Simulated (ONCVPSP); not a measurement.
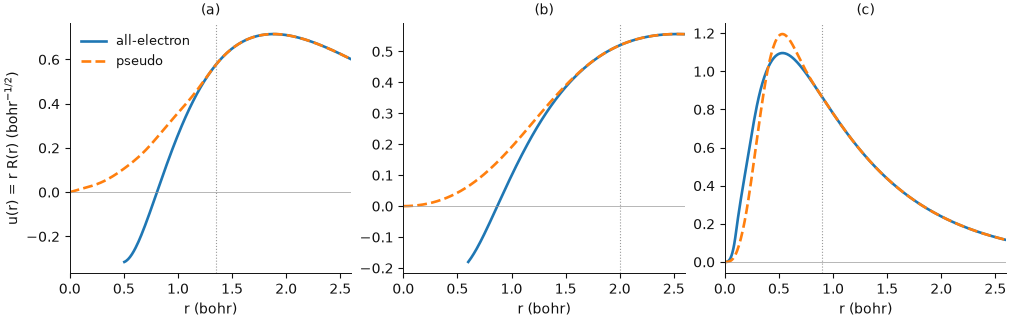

Pseudo-waves (dashed) against the all-electron radial functions (solid). Dotted lines mark the matching radii. The all-electron curves start outside the innermost oscillations, which aren't drawn.

ONCVPSP 4.0.1, BLYP, scalar-relativistic. The levels are (a) -8.91 eV, (b) -2.51 eV, (c) -19.04 eV.

Q: Which element and which shells are these?

A: Gallium (Ga), core [Ar], valence 3d10 4s2 4p1 (neutral): (a) 4s, (b) 4p, (c) 3d.

Q: Are the pseudo-waves norm-conserving?

A: Yes. The ONCV scheme keeps the all-electron norm inside the radius.

The potential isn't sound: its ghost test gives GHOST(-) flagged for s at -119.5 eV; GHOST(+) flagged for p at 117.0 eV (flags above 300 eV left out).

Time and hardware: the ONCVPSP run behind this took 3.9 s of wall time on one thread (processor not recorded).
